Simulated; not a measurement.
# Run report: VI, single-point calculation

- system: VI (Fm-3m, 2 atoms in the cell)
- method: DFT r2SCAN, scalar-relativistic, plane waves, PAW, spin-polarised

The structure was made by swapping elements on the sites of another compound; it need not be a known phase. It belongs to a series of runs on one base structure; here: rock salt type (Fm-3m, No. 225). Figures and captions count atoms from 1; the log counts them from 0 in places.

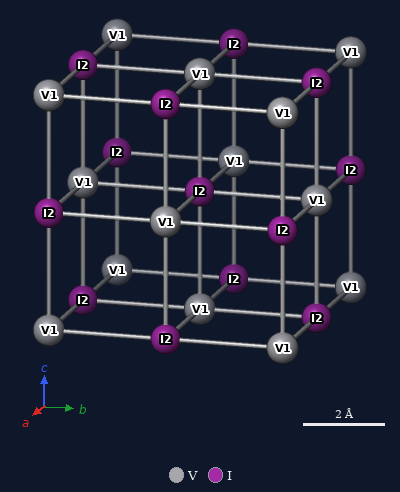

**Figure 1.** The input geometry (ball-and-stick view of the cell 4 times as large as that of the calculation, set on its symmetry axes, seen slightly off an axis; atoms are numbered from 1 in the order of the input). Near neighbours in the crystal (not all of them lie inside the picture): V has 6 I at 3.04 Å; I has 6 V at 3.04 Å.

## Results in brief

| quantity | value |
| --- | --- |
| outcome | converged |
| space group (tolerance 0.01 Å) | Fm-3m (225) |
| electrons treated | 30 |
| free energy | −10444.7533 eV |
| Fermi energy | 10.597 eV |
| gap on the k-point mesh | none (metallic) |
| net moment of the cell | 4.00 μB |
| integrated absolute moment | 4.08 μB |
| pressure | −2.26 GPa |
| largest force (length of the vector) | under 0.001 eV/Å |
| hardware | 1 thread of Intel Xeon (Granite Rapids), 192 GiB of memory available, shared host |
| wall time | 8.1 s |
| peak memory | 0.52 GiB |

## Remarks

The electronic state found may not be the lowest one. Warnings of the run: the state was not tested for a lower one.

## The input
```yaml
crystal:
  lattice:
    - [0.0, 3.0413055117, 3.0413055117]
    - [3.0413055117, 0.0, 3.0413055117]
    - [3.0413055117, 3.0413055117, 0.0]
  atoms:
    - { symbol: V, position: [0.0, 0.0, 0.0], spin: 2.0 }
    - { symbol: I, position: [0.5, 0.5, 0.5] }
basis:
  ecutwfc: 500
kpoints:
  mp_grid: { grid: [6, 6, 6] }
hamiltonian:
  xc: r2scan
scf:
  occupations: { method: gaussian, width: 0.1 }
  lower_state_search: "off"
output:
  forces: true
  stress: true
  eigenvalues: true
  populations: true
magnetization:
  spin_polarized: true
```

Command:
```bash
dft run input.yaml --threads 1 --pin off --max-ram 2560MiB --backend cpu --events-out ev --progress --plain --runs-dir out
```

## What the program printed
```
Engine: dft, x86_64-unknown-linux-gnu
Pseudopotentials: kind: paw
Pseudopotential: V, paw, valence charge 13, recommended cutoff 500 eV (meta_gga), V.paw
Pseudopotential: I, paw, valence charge 17, recommended cutoff 500 eV (meta_gga), I.paw
Functional definition: r2SCAN
  parameter k0 = 0.174
  parameter k1 = 0.065
  parameter a1 = 4.9479
  exchange = r2scan_x(k0 = k0, k1 = k1, a1 = a1)
  correlation = r2scan_c
Crystal: 2 atoms, lattice volume = 56.261 Å³
Basis set: ecut = 500 eV, 1411 PW (Γ), exchange–correlation on 128×128×128 points (64 copies of the dense FFT grid, shifted against one another)
Bands: 20, of which v1, the nominal top of the filled ones, is band 15 counted from 1 (14 counted from 0)
Symmetry: 48 space group operations
Space group: Fm-3m (ITA 225), of the structure as read, at distance tolerance 3.8e-5 Å
Magnetic group: BNS 225.116 (UNI 1618), of the structure as read, at distance tolerance 3.8e-5 Å
k-points: 16 of 216
Non-local potential: V, projectors of the file, l = 0: 3, l = 1: 2, l = 2: 3, l = 3: 1
Non-local potential: I, projectors of the file, l = 0: 2, l = 1: 2, l = 2: 2, l = 3: 2
PAW form: soft (Blöchl's): semilocal exchange-correlation on the pseudo side does not see the compensation charge
PAW frozen core: V, regenerated for the run's functional (the file was generated under x = pbe(κ = 0.804, μ = 0.2195149727645171), c = pbe(β = 0.06672455060314922))
PAW frozen core: I, regenerated for the run's functional (the file was generated under x = pbe(κ = 0.804, μ = 0.2195149727645171), c = pbe(β = 0.06672455060314922))
PAW one-centre angular grid: V, 590 points (default); XC on 160 Gauss nodes
PAW one-centre angular grid: I, 590 points (default); XC on 160 Gauss nodes
Initial density: superposition of atomic densities (chi_scale 0.1, normalization cell, long waves kept (reshape's long-wave potential 0.00 eV rms))
Starting moments: Σ|m| = 2 μB on 1 of 2 sites
Initial wavefunctions: pseudopotential atomic-orbital guess
Functional: x = r2scan, c = r2scan; τ floored in thin density (d = 2e-4 eV/Å³)
SCF iter   1: F=-10415.079255 eV  HF=-10449.710379 eV  |F-HF|=3.46e1  |Δ(HF+E_count)|=         —  Δρ=1.83e-1 (↑1.83e-1 ↓4.14e-2)  dr2=3.89e1  dr2_τ=2.92e-1  dr2_m=3.18e0  M=3.890 μB ∫|m|=4.050 μB  β_m=1.00  ethr=3.10e-3  ⟨swp⟩=4.6  Hψ=2887  notcnv=0
preconditioner: auto → Kerker (q_TF=auto, 2.457 Å⁻¹)  [metal: Δε(μ)=0.062 eV  Ē_g=6.322 eV  σ=0.100 eV  W_gap=0.32  n_scr=14 (ndim 8)  ℏωp=17.1 eV  f_vac=0.000  D(μ)=1.98/eV (n_scr^D=14)]
spin=Collinear: Kerker preconditioning applied to the charge; magnetization (m = ρ↑ − ρ↓) channel mixes plain (no charge-response kernel on spin).
SCF iter   2: F=-10441.949345 eV  HF=-10444.341102 eV  |F-HF|=2.39e0  |Δ(HF+E_count)|=    5.37e0  Δρ=3.85e-2 (↑3.85e-2 ↓2.56e-2)  dr2=4.35e0  dr2_τ=3.55e-2  dr2_m=6.24e-2  M=4.000 μB ∫|m|=4.093 μB  β_m=1.00  ethr=3.10e-3  ⟨swp⟩=3.4  Hψ=1814  notcnv=0  defer=15  κ⁻¹=1.0e0(r=1)
SCF iter   3: F=-10444.271159 eV  HF=-10444.356008 eV  |F-HF|=8.48e-2  |Δ(HF+E_count)|=   1.49e-2  Δρ=2.13e-2 (↑2.13e-2 ↓1.43e-2)  dr2=8.27e-1  dr2_τ=7.55e-3  dr2_m=4.87e-2  M=4.000 μB ∫|m|=4.054 μB  β_m=1.00  ethr=3.10e-3  ⟨swp⟩=3.1  Hψ=1310  notcnv=0  defer=16  κ⁻¹=1.2e-3(r=2)
SCF iter   4: F=-10444.152646 eV  HF=-10444.786469 eV  |F-HF|=6.34e-1  |Δ(HF+E_count)|=   4.30e-1  Δρ=3.73e-2 (↑3.73e-2 ↓4.80e-3)  dr2=1.06e0  dr2_τ=1.88e-2  dr2_m=1.69e-1  M=3.952 μB ∫|m|=3.962 μB  β_m=0.30  ethr=2.76e-3  ⟨swp⟩=4.7  Hψ=1787  notcnv=0  defer=16  κ⁻¹=9.8e-5(r=3)
SCF iter   5: F=-10444.656802 eV  HF=-10444.705356 eV  |F-HF|=4.86e-2  |Δ(HF+E_count)|=   8.11e-2  Δρ=9.43e-3 (↑9.43e-3 ↓3.62e-3)  dr2=1.17e-1  dr2_τ=3.86e-3  dr2_m=6.26e-3  M=4.000 μB ∫|m|=4.058 μB  β_m=1.00  ethr=2.76e-3  ⟨swp⟩=3.2  Hψ=1325  notcnv=0  defer=20  κ⁻¹=5.6e-5(r=4)
SCF iter   6: F=-10444.693664 eV  HF=-10444.727839 eV  |F-HF|=3.42e-2  |Δ(HF+E_count)|=   2.25e-2  Δρ=5.02e-3 (↑5.02e-3 ↓4.45e-3)  dr2=7.02e-2  dr2_τ=2.50e-4  dr2_m=2.90e-4  M=4.000 μB ∫|m|=4.068 μB  β_m=1.00  ethr=3.91e-4  ⟨swp⟩=2.0  Hψ=1019  notcnv=0  defer=20  κ⁻¹=3.0e-6(r=5)
SCF iter   7: F=-10444.736730 eV  HF=-10444.740431 eV  |F-HF|=3.70e-3  |Δ(HF+E_count)|=   1.26e-2  Δρ=6.94e-3 (↑6.94e-3 ↓2.26e-3)  dr2=2.00e-2  dr2_τ=8.18e-4  dr2_m=1.04e-2  M=3.998 μB ∫|m|=4.053 μB  β_m=0.30  ethr=2.34e-4  ⟨swp⟩=2.5  Hψ=1334  notcnv=0  defer=20  κ⁻¹=1.1e-7(r=6)
SCF iter   8: F=-10444.750183 eV  HF=-10444.744894 eV  |F-HF|=5.29e-3  |Δ(HF+E_count)|=   4.46e-3  Δρ=2.43e-3 (↑1.13e-3 ↓2.43e-3)  dr2=6.22e-3  dr2_τ=1.80e-4  dr2_m=2.81e-4  M=4.000 μB ∫|m|=4.065 μB  β_m=1.00  ethr=6.67e-5  ⟨swp⟩=2.2  Hψ=1305  notcnv=0  defer=20  κ⁻¹=9.4e-8(r=7)
SCF iter   9: F=-10444.751096 eV  HF=-10444.750284 eV  |F-HF|=8.13e-4  |Δ(HF+E_count)|=   5.39e-3  Δρ=8.24e-4 (↑8.24e-4 ↓7.07e-4)  dr2=1.97e-3  dr2_τ=6.34e-6  dr2_m=2.39e-5  M=4.000 μB ∫|m|=4.070 μB  β_m=1.00  ethr=2.07e-5  ⟨swp⟩=2.7  Hψ=1251  notcnv=0  defer=20  κ⁻¹=1.2e-8(r=8)
SCF iter  10: F=-10444.752504 eV  HF=-10444.751820 eV  |F-HF|=6.85e-4  |Δ(HF+E_count)|=   1.54e-3  Δρ=5.92e-4 (↑3.55e-4 ↓5.92e-4)  dr2=5.37e-4  dr2_τ=3.59e-6  dr2_m=2.01e-5  M=4.000 μB ∫|m|=4.071 μB  β_m=0.30  ethr=6.57e-6  ⟨swp⟩=1.5  Hψ=793  notcnv=0  defer=20  κ⁻¹=1.2e-7(r=8)
SCF iter  11: F=-10444.753153 eV  HF=-10444.752329 eV  |F-HF|=8.24e-4  |Δ(HF+E_count)|=   5.09e-4  Δρ=8.00e-4 (↑8.00e-4 ↓3.24e-4)  dr2=1.03e-4  dr2_τ=7.22e-6  dr2_m=1.49e-4  M=4.000 μB ∫|m|=4.070 μB  β_m=0.30  ethr=1.79e-6  ⟨swp⟩=2.2  Hψ=1211  notcnv=0  defer=20  κ⁻¹=2.6e-8(r=8)
SCF iter  12: F=-10444.753136 eV  HF=-10444.752751 eV  |F-HF|=3.85e-4  |Δ(HF+E_count)|=   4.22e-4  Δρ=9.13e-4 (↑9.13e-4 ↓1.80e-4)  dr2=2.71e-4  dr2_τ=4.83e-6  dr2_m=1.38e-4  M=4.000 μB ∫|m|=4.070 μB  β_m=0.30  ethr=3.44e-7  ⟨swp⟩=1.7  Hψ=887  notcnv=0  defer=20  κ⁻¹=2.4e-8(r=8)
SCF iter  13: F=-10444.752819 eV  HF=-10444.753128 eV  |F-HF|=3.09e-4  |Δ(HF+E_count)|=   3.77e-4  Δρ=1.22e-3 (↑1.22e-3 ↓1.04e-4)  dr2=9.13e-4  dr2_τ=8.44e-6  dr2_m=1.79e-4  M=4.000 μB ∫|m|=4.069 μB  β_m=0.30  ethr=3.44e-7  ⟨swp⟩=2.2  Hψ=1000  notcnv=0  defer=20  κ⁻¹=7.3e-8(r=8)
SCF iter  14: F=-10444.753261 eV  HF=-10444.753148 eV  |F-HF|=1.13e-4  |Δ(HF+E_count)|=   2.03e-5  Δρ=2.34e-4 (↑1.40e-4 ↓2.34e-4)  dr2=4.12e-5  dr2_τ=2.42e-6  dr2_m=4.74e-6  M=4.000 μB ∫|m|=4.071 μB  β_m=1.00  ethr=3.44e-7  ⟨swp⟩=2.2  Hψ=1247  notcnv=0  defer=20  κ⁻¹=8.1e-9(r=8)
SCF iter  15: F=-10444.753293 eV  HF=-10444.753232 eV  |F-HF|=6.05e-5  |Δ(HF+E_count)|=   8.46e-5  Δρ=1.18e-4 (↑9.01e-5 ↓1.18e-4)  dr2=8.64e-6  dr2_τ=3.79e-7  dr2_m=1.37e-6  M=4.000 μB ∫|m|=4.072 μB  β_m=1.20  ethr=1.37e-7  ⟨swp⟩=2.4  Hψ=927  notcnv=0  defer=20
Mixer restart at iter 15: flushing history
spin-set hold released at iteration 15 (site moments' squared step at or under half its running peak, from the soft ceiling on): the magnetisation degrees of freedom join the quasi-Newton model from the next iteration; the mixer history was flushed
SCF iter  16: F=-10444.753303 eV  HF=-10444.753270 eV  |F-HF|=3.22e-5  |Δ(HF+E_count)|=   3.79e-5  Δρ=7.87e-5 (↑7.87e-5 ↓6.49e-5)  dr2=2.61e-6  dr2_τ=1.98e-7  dr2_m=7.97e-7  M=4.000 μB ∫|m|=4.072 μB  β_m=1.20  ethr=2.88e-8  ⟨swp⟩=2.0  Hψ=946  notcnv=0  defer=20  κ⁻¹=1.0e0(r=1)
SCF iter  17: F=-10444.753304 eV  HF=-10444.753287 eV  |F-HF|=1.66e-5  |Δ(HF+E_count)|=   1.67e-5  Δρ=5.16e-5 (↑5.16e-5 ↓4.62e-5)  dr2=2.52e-6  dr2_τ=8.23e-8  dr2_m=6.69e-8  M=4.000 μB ∫|m|=4.073 μB  β_m=1.20  ethr=8.68e-9  ⟨swp⟩=2.2  Hψ=763  notcnv=0  defer=20  κ⁻¹=5.6e-2(r=2)
SCF iter  18: F=-10444.753305 eV  HF=-10444.753297 eV  |F-HF|=7.67e-6  |Δ(HF+E_count)|=   1.01e-5  Δρ=3.16e-5 (↑3.16e-5 ↓2.45e-5)  dr2=8.19e-7  dr2_τ=2.21e-8  dr2_m=6.62e-8  M=4.000 μB ∫|m|=4.073 μB  β_m=1.20  ethr=8.42e-9  ⟨swp⟩=2.0  Hψ=878  notcnv=0  defer=20  κ⁻¹=2.1e-2(r=3)
SCF iter  19: F=-10444.753305 eV  HF=-10444.753305 eV  |F-HF|=2.89e-7  |Δ(HF+E_count)|=   8.02e-6  Δρ=6.20e-6 (↑6.08e-6 ↓6.20e-6)  dr2=1.35e-7  dr2_τ=8.03e-10  dr2_m=8.75e-10  M=4.000 μB ∫|m|=4.073 μB  β_m=1.20  ethr=2.73e-9  ⟨swp⟩=2.0  Hψ=1109  notcnv=0  defer=20  κ⁻¹=1.3e-3(r=4)
SCF iter  20: F=-10444.753306 eV  HF=-10444.753305 eV  |F-HF|=6.65e-9  |Δ(HF+E_count)|=   3.16e-7  Δρ=5.79e-6 (↑5.79e-6 ↓5.28e-6)  dr2=6.36e-8  dr2_τ=8.04e-10  dr2_m=1.99e-9  M=4.000 μB ∫|m|=4.073 μB  ethr=3.33e-10  ⟨swp⟩=8.6  Hψ=3251  notcnv=0
SCF 1 converged in 20 iterations: F = -10444.753306 eV  dr2 = 6.36e-8
  greatest PAW one-centre occupation: 1.005 electrons in one spin orbital (limit 2), on the V atom at site 0 (counted from 0), in its partial waves of l = 1
```

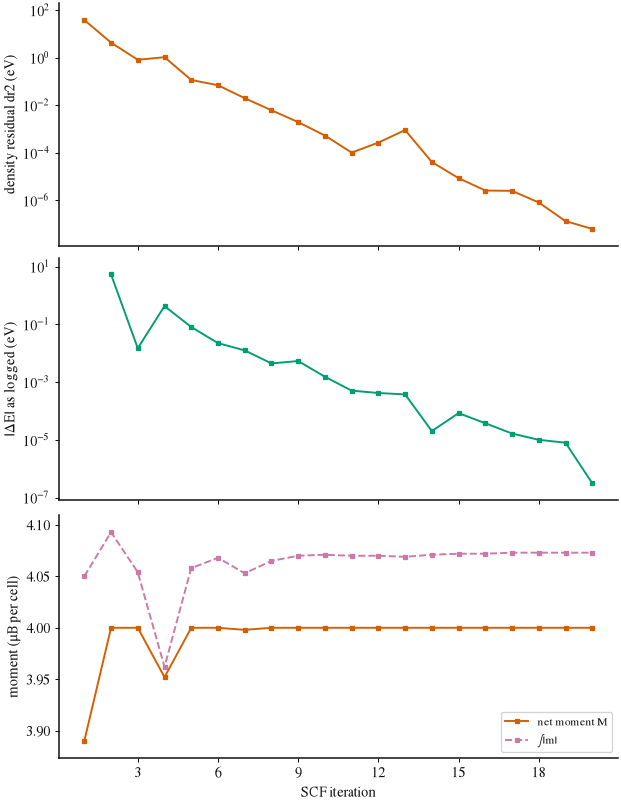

**Figure 2.** Convergence of the self-consistent field: density residual dr2, size of the energy change and magnetic moment against the SCF iteration. The residual falls unevenly and jumps up by a factor of two or more 2 times on the way down. The net moment goes from 3.9 to 4.0 μB per cell.

```
this state was not tested for a lower state beside it, because the mixer in use, unlike msr1, does not test its closes by its own steps (another_mixer; see scf.mixing.algorithm and scf.lower_state_search)
SCF converged after 20 iterations
Magnetization: 3.9998 μB (16.9999 up, 13.0001 down)
Absolute magnetization: 4.0765 μB (∫|ρ↑−ρ↓|, with the PAW one-centre terms)
Spin contamination: 0.0213 ħ² per cell (⟨S²⟩ above its minimum at these occupations)
Per-site moments (μB) at R_I (Å): [(3.374577129658929, 1.25453852357625), (-3.799967066405095e-5, 1.25453852357625)]
Free energy (F): -10444.753306 eV
Harris-Foulkes:  -10444.753305 eV  (|F-HF|=6.65e-9)
Internal energy: -10444.744811 eV  (E = F + TS)
E sigma→0 (E₀):  -10444.749058 eV
Entropy (-TS):   -0.008495 eV (-4.247 meV/atom)
Fermi energy:    10.596850 eV
--- Per-component energies (eV) ---
  E_band       = -599.356120
  E_kinetic    = 524.282522
  E_local      = -3097.230167  (includes V_loc(G=0)·N_el)
  E_nonlocal   = -123.452558
  E_hartree    = 1521.628335
  E_xc         = -244.580640
  E_vxc        = -320.186251  (∫ρ·V_xc dr)
  E_paw        = -5969.513665  (= ΣΔE_a)
  E_vpaw       = -646.879325  (= ΣTr[D̂ρ^β])
  E_aug_tail   = 0.000114  (compensation charges beyond the density's cutoff)
  E_vtau       = 20.843623  (kinetic-family band-sum trace: ∫τ·v_τ [+ j·A + Jᵃ·Aᵃ] dr)
  E_ewald      = -3055.686026
  E_core_change = -0.192728  (= ΣΔE_core)
  E_smearing   = -0.008495  (= −TS)
  E_closure    = -0.000000  (closes the sum)
  Σ components = -10444.753306   (vs F -10444.753306, Δ=0.00e0)
--- Forces (eV/Å), atoms counted from 1 ---
  atom   1  V     -0.00000000     0.00000000     0.00000000
  atom   2  I      0.00000000    -0.00000000    -0.00000000
  max |Σ_I F_I| component: 6.26e-29 eV/Å
--- Stress (GPa, compression-positive) ---
       -2.264990      -0.000000       0.000000
       -0.000000      -2.264990       0.000000
        0.000000       0.000000      -2.264990
  P = ⅓ Tr σ = -2.2650 GPa (-22.650 kbar)
--- Band table (eV; the first three rows and the last of 32) ---
  k-point 0 ↑: bands = ["-57.0169", "-37.9166", "-37.9166", "-37.9069", "-37.9069", "-37.9069", "-29.8886", "-29.8886", "-29.8886", "-5.5904", "6.3589", "6.3589", "6.3589", "8.8765", "8.8765", "8.8765", "9.7545", "9.7545", "10.0616", "16.9516"]
  k-point 1 ↑: bands = ["-57.0168", "-37.9167", "-37.9167", "-37.9068", "-37.9068", "-37.9068", "-29.8900", "-29.8886", "-29.8886", "-5.4465", "5.1190", "6.0271", "6.0271", "9.0369", "9.0567", "9.0567", "10.2380", "10.2380", "11.2906", "15.3232"]
  k-point 2 ↑: bands = ["-57.0167", "-37.9167", "-37.9167", "-37.9067", "-37.9066", "-37.9066", "-29.8928", "-29.8887", "-29.8887", "-5.1269", "3.5338", "5.5349", "5.5349", "9.3261", "9.3775", "9.3775", "11.2108", "11.2108", "12.0011", "14.5451"]
  k-point 15 ↓: bands = ["-53.1574", "-37.9119", "-37.9115", "-37.9112", "-37.9109", "-37.9107", "-25.9767", "-25.9751", "-25.9741", "-4.8490", "4.1494", "4.8858", "5.0918", "11.8841", "12.4130", "13.3730", "13.7083", "14.1677", "14.2171", "16.9483"]
--- Löwdin populations: 2 sites ---
  site symbol       q [e]    m [muB]
     0      V     12.5717     3.9533
     1      I     17.2664    -0.0825
  spilling = 0.005396 (of n_electrons = 30.000000)
```

## File populations.tsv
```
# site	symbol	l	j	q_up	q_dn
# orbitals = lowdin
# n_electrons = 30.000000
# spilling = 0.005396
0	V	0_3S	-	0.999450	0.999463
0	V	0_4S	-	0.393892	0.164493
0	V	1_3P	-	2.999156	2.999082
0	V	2_3D	-	3.870021	0.146165
1	I	0_5S	-	0.954099	0.944423
1	I	1_5P	-	2.638085	2.730676
1	I	2_4D	-	4.999784	4.999330
```

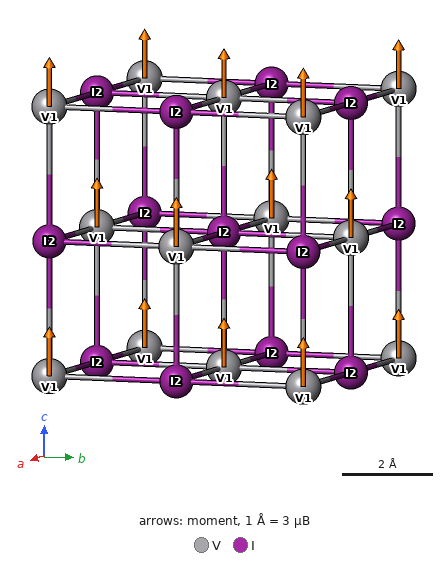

**Figure 3.** Magnetic moments of the sites as orange arrows (ball-and-stick view of the cell 4 times as large as that of the calculation, set on its symmetry axes, seen slightly off an axis; atoms are numbered from 1 in the order of the input); small moments hardly show. The run is collinear, so the axis drawn is arbitrary. Site moments: V1 (3.37 μB). They are counted near the atoms and needn't add up to the moment of the cell.
